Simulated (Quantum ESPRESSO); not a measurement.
Projected density-of-states run of RuCl2 (part 1 of 3)

The run: projected density-of-states run of RuCl2 (Fm-3m, 3 atoms in the cell). Method and program: Kohn-Sham DFT of a periodic cell, LDA, DFT+U, GBRV 1.5 LDA, no spin polarisation (Quantum ESPRESSO 7.5).

The structure was built on a prototype by a generator; it need not be a known phase.

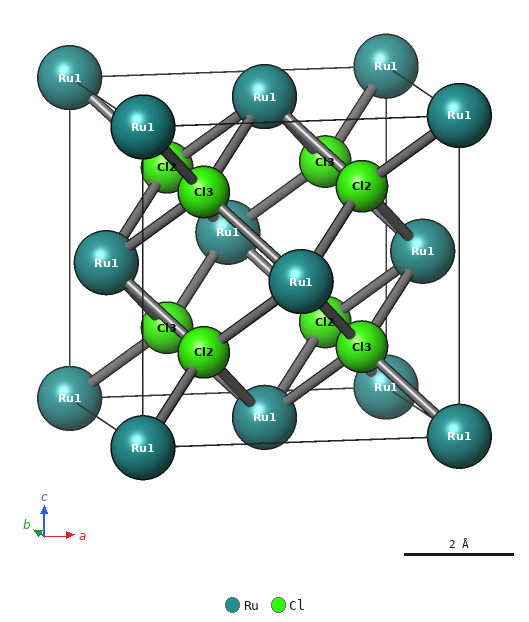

Fig. 1: The structure (ball-and-stick view of the cell 4 times as large as that of the calculation, set on its symmetry axes, seen slightly off an axis; atoms are numbered from 1 in the order of the input). Near neighbours in the crystal (not all of them lie inside the picture): Ru has 8 Cl at 2.58 Å; Cl has 4 Ru at 2.58 Å.

Key numbers:

```csv
quantity,value
outcome,converged
space group (tolerance 0.01 Å),Fm-3m (225)
electrons treated,30
free energy,−3546.2692 eV
Fermi energy,10.886 eV
gap on the k-point mesh,0.60 eV
largest force (length of the vector),1.455 eV/Å
hardware,"1 thread of Arm Neoverse V1, 24 GiB of memory available, shared host"
wall time,6.4 min
peak memory,0.26 GiB
```

Remarks:

Notes on the run: eigenvalues not converged; negative rho.

Input file:
```
&CONTROL
  calculation = 'scf'
  prefix = 'pwscf'
  outdir = './tmp'
  pseudo_dir = './pseudo'
  tprnfor = .true.
  disk_io = 'low'
/
&SYSTEM
  ibrav = 0
  nat = 3
  ntyp = 2
  ecutwfc = 45
  ecutrho = 360
  nbnd = 25
  occupations = 'smearing'
  smearing = 'gaussian'
  degauss = 0.00367493
  nosym = .true.
/
&ELECTRONS
  conv_thr = 7.5d-07
  electron_maxstep = 100
  mixing_beta = 0.3
  mixing_ndim = 12
  startingpot = 'file'
/
ATOMIC_SPECIES
Ru   101.0700 ru_lda_v1.2.uspp.F.UPF
Cl    35.4500 cl_lda_v1.4.uspp.F.UPF
CELL_PARAMETERS angstrom
   0.0000000000    2.9839676100    2.9839676100
   2.9839676100    0.0000000000    2.9839676100
   2.9839676100    2.9839676100    0.0000000000
ATOMIC_POSITIONS crystal
Ru     0.0000000000    0.0000000000    0.0000000000
Cl     0.2500000000    0.2500000000    0.2500000000
Cl     0.7500000000    0.7500000000    0.7500000000
K_POINTS automatic
5 5 5 0 0 0
HUBBARD {ortho-atomic}
U Ru-4d 6.0
```

File nscf.in:
```
&CONTROL
  calculation = 'nscf'
  prefix = 'pwscf'
  outdir = './tmp'
  pseudo_dir = './pseudo'
  disk_io = 'low'
/
&SYSTEM
  ibrav = 0
  nat = 3
  ntyp = 2
  ecutwfc = 45
  ecutrho = 360
  nbnd = 25
  occupations = 'tetrahedra_opt'
  nosym = .true.
/
&ELECTRONS
  conv_thr = 1d-08
  electron_maxstep = 100
  mixing_beta = 0.3
  mixing_ndim = 12
  startingpot = 'file'
/
ATOMIC_SPECIES
Ru   101.0700 ru_lda_v1.2.uspp.F.UPF
Cl    35.4500 cl_lda_v1.4.uspp.F.UPF
CELL_PARAMETERS angstrom
   0.0000000000    2.9839676100    2.9839676100
   2.9839676100    0.0000000000    2.9839676100
   2.9839676100    2.9839676100    0.0000000000
ATOMIC_POSITIONS crystal
Ru     0.0000000000    0.0000000000    0.0000000000
Cl     0.2500000000    0.2500000000    0.2500000000
Cl     0.7500000000    0.7500000000    0.7500000000
K_POINTS automatic
8 8 8 0 0 0
HUBBARD {ortho-atomic}
U Ru-4d 6.0
```

File projwfc.in:
```
&PROJWFC
  prefix = 'pwscf'
  outdir = './tmp'
  filpdos = 'p'
  Emin = -4
  Emax = 21
  DeltaE = 0.05
/
```

File start.in:
```
&CONTROL
  calculation = 'scf'
  prefix = 'pwscf'
  outdir = './tmp'
  pseudo_dir = './pseudo'
  disk_io = 'nowf'
/
&SYSTEM
  ibrav = 0
  nat = 3
  ntyp = 2
  ecutwfc = 45
  ecutrho = 360
  nbnd = 25
  occupations = 'smearing'
  smearing = 'gaussian'
  degauss = 0.00367493
  nosym = .true.
/
&ELECTRONS
  conv_thr = 7.5d-07
  electron_maxstep = 1
  mixing_beta = 0.3
  mixing_ndim = 12
  scf_must_converge = .false.
/
ATOMIC_SPECIES
Ru   101.0700 ru_lda_v1.2.uspp.F.UPF
Cl    35.4500 cl_lda_v1.4.uspp.F.UPF
CELL_PARAMETERS angstrom
   0.0000000000    2.9839676100    2.9839676100
   2.9839676100    0.0000000000    2.9839676100
   2.9839676100    2.9839676100    0.0000000000
ATOMIC_POSITIONS crystal
Ru     0.0000000000    0.0000000000    0.0000000000
Cl     0.2500000000    0.2500000000    0.2500000000
Cl     0.7500000000    0.7500000000    0.7500000000
K_POINTS automatic
5 5 5 0 0 0
HUBBARD {ortho-atomic}
U Ru-4d 6.0
```

Launched with:
```bash
OMP_NUM_THREADS=1 pw.x -in start.in > start.out
cp occup.txt tmp/pwscf.save/occup.txt
OMP_NUM_THREADS=1 pw.x -in pw.in > pw.out
OMP_NUM_THREADS=1 pw.x -in nscf.in > nscf.out
OMP_NUM_THREADS=1 projwfc.x -in projwfc.in > projwfc.out
```

What the program printed:
```
This program is part of the open-source Quantum ESPRESSO suite
     for quantum simulation of materials; please cite
         "P. Giannozzi et al., J. Phys.:Condens. Matter 21 395502 (2009);
         "P. Giannozzi et al., J. Phys.:Condens. Matter 29 465901 (2017);
         "P. Giannozzi et al., J. Chem. Phys. 152 154105 (2020);
          URL
     in publications or presentations arising from this work. More details at

     G-vector sticks info
     --------------------
     sticks:   dense  smooth     PW     G-vecs:    dense   smooth      PW
     Sum        1573     793    241                41151    14553    2445

     Using Slab Decomposition

     bravais-lattice index     =            0
     lattice parameter (alat)  =       7.9746  a.u.
     unit-cell volume          =     358.5989 (a.u.)^3
     number of atoms/cell      =            3
     number of atomic types    =            2
     number of electrons       =        30.00
     number of Kohn-Sham states=           25
     kinetic-energy cutoff     =      45.0000  Ry
     charge density cutoff     =     360.0000  Ry
     scf convergence threshold =      7.5E-07
     mixing beta               =       0.3000
     number of iterations used =           12  plain     mixing
     Exchange-correlation=  SLA  PZ   NOGX NOGC
                           (   1   1   0   0   0   0   0)
     Hubbard projectors: ortho-atomic
     Hubbard parameters of DFT+U (Dudarev formulation) in eV:
     U(Ru-4d) =  6.0000

     Internal variables: lda_plus_u =T, lda_plus_u_kind = 0

     Internal variables: orbital_resolved =F, hub_pot_fix =F, apply_U = F

     celldm(1)=   7.974583  celldm(2)=   0.000000  celldm(3)=   0.000000
     celldm(4)=   0.000000  celldm(5)=   0.000000  celldm(6)=   0.000000

     crystal axes: (cart. coord. in units of alat)
               a(1) = (   0.000000   0.707107   0.707107 )
               a(2) = (   0.707107   0.000000   0.707107 )
               a(3) = (   0.707107   0.707107   0.000000 )

     reciprocal axes: (cart. coord. in units 2 pi/alat)
               b(1) = ( -0.707107  0.707107  0.707107 )
               b(2) = (  0.707107 -0.707107  0.707107 )
               b(3) = (  0.707107  0.707107 -0.707107 )

     PseudoPot. # 1 for Ru read from file:
     ru_lda_v1.2.uspp.F.UPF
     Pseudo is Ultrasoft + core correction, Zval = 16.0
     Generated by new atomic code, or converted to UPF format
     Using radial grid of  967 points,  6 beta functions with:
                l(1) =   0
                l(2) =   0
                l(3) =   1
                l(4) =   1
                l(5) =   2
                l(6) =   2
     Q(r) pseudized with  8 coefficients,  rinner =    1.300   1.300   1.300
                                                       1.300   1.300

     PseudoPot. # 2 for Cl read from file:
     cl_lda_v1.4.uspp.F.UPF
     Pseudo is Ultrasoft + core correction, Zval =  7.0
     Generated by new atomic code, or converted to UPF format
     Using radial grid of  909 points,  6 beta functions with:
                l(1) =   0
                l(2) =   0
                l(3) =   1
                l(4) =   1
                l(5) =   2
                l(6) =   2
     Q(r) pseudized with  8 coefficients,  rinner =    1.300   1.300   1.300
                                                       1.300   1.300

     atomic species   valence    mass     pseudopotential
     Ru               16.00   101.07000     Ru( 1.00)
     Cl                7.00    35.45000     Cl( 1.00)

     No symmetry found

   Cartesian axes

     site n.     atom                  positions (alat units)
         1        Ru     tau(   1) = (   0.0000000   0.0000000   0.0000000  )
         2        Cl     tau(   2) = (   0.3535534   0.3535534   0.3535534  )
         3        Cl     tau(   3) = (   1.0606602   1.0606602   1.0606602  )

     number of k points=    63  Gaussian smearing, width (Ry)=  0.0037
                       cart. coord. in units 2pi/alat
        k(    1) = (   0.0000000   0.0000000   0.0000000), wk =   0.0160000
        k(    2) = (   0.1414214   0.1414214  -0.1414214), wk =   0.0320000
        k(    3) = (   0.2828427   0.2828427  -0.2828427), wk =   0.0320000
        k(    4) = (   0.1414214  -0.1414214   0.1414214), wk =   0.0320000
        k(    5) = (   0.2828427  -0.0000000   0.0000000), wk =   0.0320000
        k(    6) = (   0.4242641   0.1414214  -0.1414214), wk =   0.0320000
        k(    7) = (  -0.1414214  -0.4242641   0.4242641), wk =   0.0320000
        k(    8) = (   0.0000000  -0.2828427   0.2828427), wk =   0.0320000
        k(    9) = (   0.2828427  -0.2828427   0.2828427), wk =   0.0320000
        k(   10) = (   0.4242641  -0.1414214   0.1414214), wk =   0.0320000
        k(   11) = (   0.5656854  -0.0000000   0.0000000), wk =   0.0320000
        k(   12) = (   0.0000000  -0.5656854   0.5656854), wk =   0.0320000
        k(   13) = (   0.1414214  -0.4242641   0.4242641), wk =   0.0320000
        k(   14) = (  -0.1414214   0.1414214   0.1414214), wk =   0.0320000
        k(   15) = (  -0.0000000   0.2828427   0.0000000), wk =   0.0320000
        k(   16) = (   0.1414214   0.4242641  -0.1414214), wk =   0.0320000
        k(   17) = (  -0.4242641  -0.1414214   0.4242641), wk =   0.0320000
        k(   18) = (  -0.2828427   0.0000000   0.2828427), wk =   0.0320000
        k(   19) = (   0.0000000  -0.0000000   0.2828427), wk =   0.0320000
        k(   20) = (   0.1414214   0.1414214   0.1414214), wk =   0.0320000
        k(   21) = (   0.2828427   0.2828427   0.0000000), wk =   0.0320000
        k(   22) = (  -0.2828427  -0.2828427   0.5656854), wk =   0.0320000
        k(   23) = (  -0.1414214  -0.1414214   0.4242641), wk =   0.0320000
        k(   24) = (   0.1414214  -0.1414214   0.4242641), wk =   0.0320000
        k(   25) = (   0.2828427  -0.0000000   0.2828427), wk =   0.0320000
        k(   26) = (   0.4242641   0.1414214   0.1414214), wk =   0.0320000
        k(   27) = (  -0.1414214  -0.4242641   0.7071068), wk =   0.0320000
        k(   28) = (   0.0000000  -0.2828427   0.5656854), wk =   0.0320000
        k(   29) = (  -0.4242641   0.4242641  -0.1414214), wk =   0.0320000
        k(   30) = (  -0.2828427   0.5656854  -0.2828427), wk =   0.0320000
        k(   31) = (  -0.1414214   0.7071068  -0.4242641), wk =   0.0320000
        k(   32) = (  -0.7071068   0.1414214   0.1414214), wk =   0.0320000
        k(   33) = (  -0.5656854   0.2828427  -0.0000000), wk =   0.0320000
        k(   34) = (  -0.2828427   0.2828427   0.0000000), wk =   0.0320000
        k(   35) = (  -0.1414214   0.4242641  -0.1414214), wk =   0.0320000
        k(   36) = (   0.0000000   0.5656854  -0.2828427), wk =   0.0320000
        k(   37) = (  -0.5656854  -0.0000000   0.2828427), wk =   0.0320000
        k(   38) = (  -0.4242641   0.1414214   0.1414214), wk =   0.0320000
        k(   39) = (  -0.2828427   0.2828427   0.2828427), wk =   0.0320000
        k(   40) = (  -0.1414214   0.4242641   0.1414214), wk =   0.0320000
        k(   41) = (  -0.0000000   0.5656854   0.0000000), wk =   0.0320000
        k(   42) = (  -0.5656854   0.0000000   0.5656854), wk =   0.0320000
        k(   43) = (  -0.4242641   0.1414214   0.4242641), wk =   0.0320000
        k(   44) = (  -0.1414214   0.1414214   0.4242641), wk =   0.0320000
        k(   45) = (   0.0000000   0.2828427   0.2828427), wk =   0.0320000
        k(   46) = (   0.1414214   0.4242641   0.1414214), wk =   0.0320000
        k(   47) = (  -0.4242641  -0.1414214   0.7071068), wk =   0.0320000
        k(   48) = (  -0.2828427   0.0000000   0.5656854), wk =   0.0320000
        k(   49) = (   0.0000000  -0.0000000   0.5656854), wk =   0.0320000
        k(   50) = (   0.1414214   0.1414214   0.4242641), wk =   0.0320000
        k(   51) = (   0.2828427   0.2828427   0.2828427), wk =   0.0320000
        k(   52) = (  -0.2828427  -0.2828427   0.8485281), wk =   0.0320000
        k(   53) = (  -0.1414214  -0.1414214   0.7071068), wk =   0.0320000
        k(   54) = (  -0.5656854   0.5656854  -0.0000000), wk =   0.0320000
        k(   55) = (  -0.4242641   0.7071068  -0.1414214), wk =   0.0320000
        k(   56) = (  -0.2828427   0.8485281  -0.2828427), wk =   0.0320000
        k(   57) = (  -0.8485281   0.2828427   0.2828427), wk =   0.0320000
        k(   58) = (  -0.7071068   0.4242641   0.1414214), wk =   0.0320000
        k(   59) = (  -0.4242641   0.4242641   0.1414214), wk =   0.0320000
        k(   60) = (  -0.2828427   0.5656854   0.0000000), wk =   0.0320000
        k(   61) = (  -0.1414214   0.7071068  -0.1414214), wk =   0.0320000
        k(   62) = (  -0.7071068   0.1414214   0.4242641), wk =   0.0320000
        k(   63) = (  -0.5656854   0.2828427   0.2828427), wk =   0.0320000

     Dense  grid:    41151 G-vectors     FFT dimensions: (  50,  50,  50)

     Smooth grid:    14553 G-vectors     FFT dimensions: (  36,  36,  36)

     The initial density is read from file :
     ./tmp/pwscf.save/charge-density

     negative rho (up, down):  9.624E-02 0.000E+00

     STARTING HUBBARD OCCUPATIONS:

     =================== HUBBARD OCCUPATIONS ===================
     ------------------------ ATOM    1 ------------------------
     Tr[ns(  1)] =   5.99980
     eigenvalues:
      -0.000  0.000  1.000  1.000  1.000
     eigenvectors (columns):
       0.236  0.151 -0.411 -0.790  0.359
       0.311 -0.645 -0.481 -0.010 -0.506
      -0.738  0.244 -0.269 -0.264 -0.503
       0.193 -0.088  0.706 -0.522 -0.430
       0.515  0.703 -0.172  0.186 -0.420
     occupation matrix ns (before diag.):
       0.921  0.024  0.138 -0.032 -0.228
       0.024  0.488  0.387 -0.117  0.293
       0.138  0.387  0.395  0.164  0.209
      -0.032 -0.117  0.164  0.955 -0.038
      -0.228  0.293  0.209 -0.038  0.241

     Number of occupied Hubbard levels =    5.9998

     Atomic wfc used for Hubbard projectors are orthogonalized

     Starting wfcs are   21 randomized atomic wfcs +    4 random wfcs

     Self-consistent Calculation

     iteration #  1     ecut=    45.00 Ry     beta= 0.30
     Davidson diagonalization with overlap
     c_bands:  1 eigenvalues not converged
     c_bands:  1 eigenvalues not converged
     c_bands:  1 eigenvalues not converged
     c_bands:  1 eigenvalues not converged
     c_bands:  1 eigenvalues not converged
     c_bands:  1 eigenvalues not converged
     c_bands:  2 eigenvalues not converged
     c_bands:  1 eigenvalues not converged
     ethr =  1.00E-05,  avg # of iterations = 16.7

     =================== HUBBARD OCCUPATIONS ===================
     ------------------------ ATOM    1 ------------------------
     Tr[ns(  1)] =   8.08481
     eigenvalues:
       0.529  0.540  0.983  0.995  0.995
     eigenvectors (columns):
       0.182  0.131 -0.058  0.972 -0.024
      -0.490  0.530 -0.686 -0.023 -0.091
      -0.051 -0.789 -0.593  0.084  0.132
      -0.007  0.165  0.002  0.004  0.986
       0.851  0.230 -0.418 -0.216 -0.031
     occupation matrix ns (before diag.):
       0.971  0.009  0.051 -0.009 -0.086
       0.009  0.750  0.174 -0.041  0.135
       0.051  0.174  0.707  0.059  0.100
      -0.009 -0.041  0.059  0.983 -0.014
      -0.086  0.135  0.100 -0.014  0.631

     Number of occupied Hubbard levels =    8.0848

     negative rho (up, down):  9.582E-02 0.000E+00

     total energy              =    -260.06313948 Ry
     estimated scf accuracy    <       2.49454551 Ry

     iteration #  2     ecut=    45.00 Ry     beta= 0.30
     Davidson diagonalization with overlap
     ethr =  8.32E-03,  avg # of iterations =  2.0

     negative rho (up, down):  9.649E-02 0.000E+00

     total energy              =    -260.60603373 Ry
     estimated scf accuracy    <       0.33844864 Ry

     iteration #  3     ecut=    45.00 Ry     beta= 0.30
     Davidson diagonalization with overlap
     ethr =  1.13E-03,  avg # of iterations =  1.0

     negative rho (up, down):  9.763E-02 0.000E+00

     total energy              =    -260.60743793 Ry
     estimated scf accuracy    <       0.06105019 Ry

     iteration #  4     ecut=    45.00 Ry     beta= 0.30
     Davidson diagonalization with overlap
     ethr =  2.04E-04,  avg # of iterations =  1.9

     negative rho (up, down):  9.712E-02 0.000E+00

     total energy              =    -260.62234242 Ry
     estimated scf accuracy    <       0.04627086 Ry

     iteration #  5     ecut=    45.00 Ry     beta= 0.30
     Davidson diagonalization with overlap
     ethr =  1.54E-04,  avg # of iterations =  1.9

     negative rho (up, down):  9.706E-02 0.000E+00

     total energy              =    -260.63435664 Ry
     estimated scf accuracy    <       0.00951301 Ry

     iteration #  6     ecut=    45.00 Ry     beta= 0.30
     Davidson diagonalization with overlap
     ethr =  3.17E-05,  avg # of iterations =  1.0

     negative rho (up, down):  9.752E-02 0.000E+00

     total energy              =    -260.63934826 Ry
     estimated scf accuracy    <       0.00445078 Ry

     iteration #  7     ecut=    45.00 Ry     beta= 0.30
     Davidson diagonalization with overlap
     ethr =  1.48E-05,  avg # of iterations =  2.1

     negative rho (up, down):  9.758E-02 0.000E+00

     total energy              =    -260.64308967 Ry
     estimated scf accuracy    <       0.00471054 Ry

     iteration #  8     ecut=    45.00 Ry     beta= 0.30
     Davidson diagonalization with overlap
     ethr =  1.48E-05,  avg # of iterations =  1.0

     negative rho (up, down):  9.752E-02 0.000E+00

     total energy              =    -260.64174483 Ry
     estimated scf accuracy    <       0.00050961 Ry
```
